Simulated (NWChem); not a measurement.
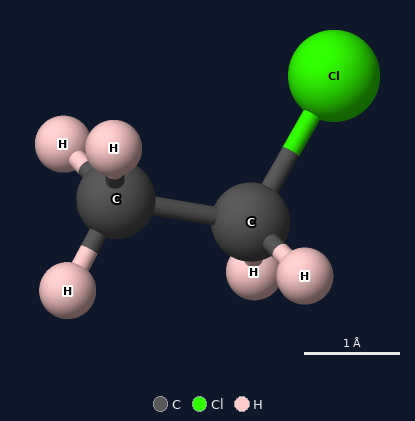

**Figure 1.** The structure (ball-and-stick view, seen at a tilt). Bond lengths as drawn: C–C 1.51 Å, C–Cl 1.79 Å and C–H 1.09 Å.

## Run report: C2H5Cl, energy and gradient calculation

The run: energy and gradient calculation of C2H5Cl. Method and program: B3LYP/6-31G*, RKS (NWChem 7.3.0).

The geometry comes from this level: PBE0-D4/def2-TZVP.

### The program's output
```
E = -14678.391216 eV
forces (eV/A):
C    -0.15565    0.18347   -0.10578
C    -0.24863   -0.31558   -0.06556
Cl    0.61151    0.14763    0.26796
H    -0.10506   -0.01975   -0.04700
H     0.04417    0.06196   -0.08814
H    -0.03111    0.08865    0.06921
H    -0.02833   -0.08361   -0.07652
H    -0.08690   -0.06284    0.04577
dipole (e A): [-0.4049 -0.0761 -0.1811]
```

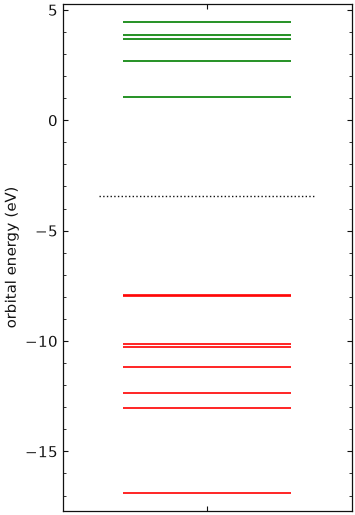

**Figure 2.** Orbital energies near the frontier; the dotted line parts filled from empty levels, and levels within 0.02 eV of each other stand side by side. Highest filled −7.93 eV, lowest empty 1.04 eV, 8.97 eV apart.

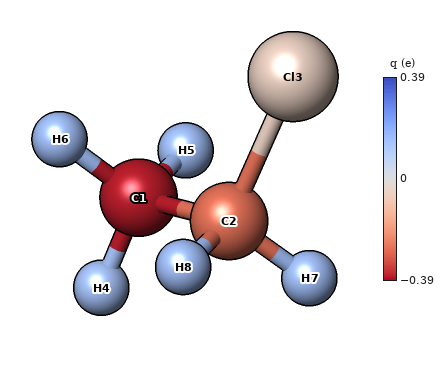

**Figure 3.** Löwdin charges, as the colour of each atom (ball-and-stick view, seen at a tilt; atoms are numbered from 1 in the order of the input). By element: C −0.37 to −0.26, Cl −0.05 and H +0.13 to +0.14 e.

This output came from the following input.

### Input
```python
from ase import Atoms
from ase.calculators.nwchem import NWChem

atoms = Atoms(['C', 'C', 'Cl', 'H', 'H', 'H', 'H', 'H'], positions=[
    [-0.443010, 0.585800, -0.310980],
    [0.277050, -0.619150, 0.237130],
    [1.866810, -0.174460, 0.923480],
    [-1.409310, 0.279580, -0.722170],
    [0.135050, 1.058950, -1.106120],
    [-0.620590, 1.325030, 0.471490],
    [0.475020, -1.361020, -0.535740],
    [-0.281020, -1.094720, 1.042920],
])

calc = NWChem(
    label='c2h5cl',
    theory='dft',
    memory='2200 mb',
    basis='6-31G*',
    basispar='spherical bse',
    dft={'xc': 'b3lyp', 'mult': '1', 'grid': 'xfine', 'convergence': 'energy 1e-08', 'iterations': '100', 'mulliken': None},
)
atoms.calc = calc

forces = atoms.get_forces()
e = atoms.get_potential_energy()
print(f"E = {e:.6f} eV")
print("forces (eV/A):")
for s, f in zip(atoms.symbols, forces):
    print(f"{s:2s} {f[0]:10.5f} {f[1]:10.5f} {f[2]:10.5f}")
print("dipole (e A):", atoms.get_dipole_moment().round(4))
```

### File c2h5cl.nwi
```
title "c2h5cl"

permanent_dir c2h5cl

scratch_dir c2h5cl

start c2h5cl

geometry units angstrom nocenter noautosym noautoz
  C  -4.4301000000000001e-01 5.8579999999999999e-01 -3.1097999999999998e-01
  C  2.7705000000000002e-01 -6.1914999999999998e-01 2.3713000000000001e-01
  Cl 1.8668100000000001e+00 -1.7446000000000000e-01 9.2347999999999997e-01
  H  -1.4093100000000001e+00 2.7958000000000000e-01 -7.2216999999999998e-01
  H  1.3505000000000000e-01 1.0589500000000001e+00 -1.1061200000000000e+00
  H  -6.2058999999999997e-01 1.3250299999999999e+00 4.7149000000000002e-01
  H  4.7502000000000000e-01 -1.3610199999999999e+00 -5.3573999999999999e-01
  H  -2.8101999999999999e-01 -1.0947199999999999e+00 1.0429200000000001e+00
end

memory 2200 mb

basis spherical bse noprint
   * library 6-31G*
end

dft
  xc b3lyp
  mult 1
  grid xfine
  convergence energy 1e-08
  iterations 100
  mulliken
end

task dft gradient
```

Launched with:
```bash
export ASE_NWCHEM_COMMAND="nwchem PREFIX.nwi > PREFIX.nwo"
python run.py
```

### Results in brief

| quantity | value |
| --- | --- |
| outcome | converged |
| total energy | −539.420932 hartree |
| basis functions | 56 |
| largest force | 0.684 eV/Å |
| HOMO | −7.93 eV |
| LUMO | 1.04 eV |
| dipole moment | 2.16 D |
| hardware | 1 thread of Intel Xeon @ 2.50GHz (Skylake/Cascade Lake), 12 GiB of memory available, shared host |
| wall time | 40 s |
| peak memory | 0.14 GiB |
